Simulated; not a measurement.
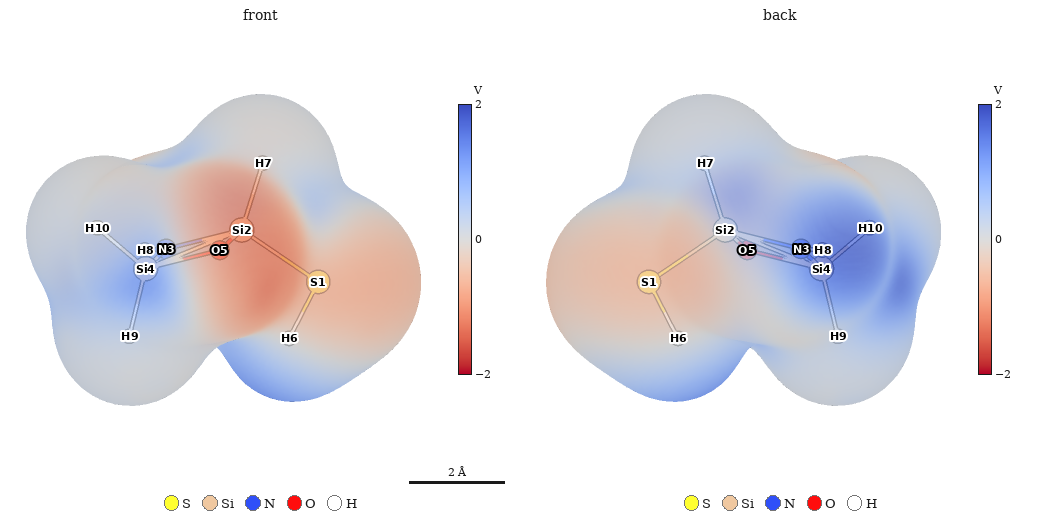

The picture shows: H5NOSSi2. The electrostatic potential painted on the density surface at 0.001 e/bohr³, seen from the front and from behind; red is negative and blue positive.

Geometry: PBE0-D4/def2-TZVP.

Level of theory: RKS PBE0-D4/def2-TZVPP.

```csv
atom,x (Å),y (Å),z (Å)
S,-2.6498,0.5713,-0.0938
Si,-0.8066,-0.0999,0.7011
N,0.2371,-0.9900,-0.3458
Si,1.4563,0.2207,-0.1533
O,0.3991,1.0468,0.8435
H,-2.1028,1.0155,-1.2390
H,-1.1857,-0.7130,1.9926
H,0.1356,-1.8328,-0.8787
H,1.8230,0.9808,-1.3748
H,2.6938,-0.1995,0.5483
```

**Which sites attract a positive test charge, and which a negative one?**

A positive charge is drawn to the negative regions and a negative charge to the positive ones. The most negative region (about −1.2 V) lies over O5, the most positive (about +1.7 V) over H8. O5 is a likely acceptor of a hydrogen bond.

Cost: the PBE0-D4/def2-TZVPP single point behind this (10 atoms in its input) took 1.8 s of wall time on 4 threads of Intel Xeon 6975P-C. The host was shared, so the time is rough. The program was a development build.
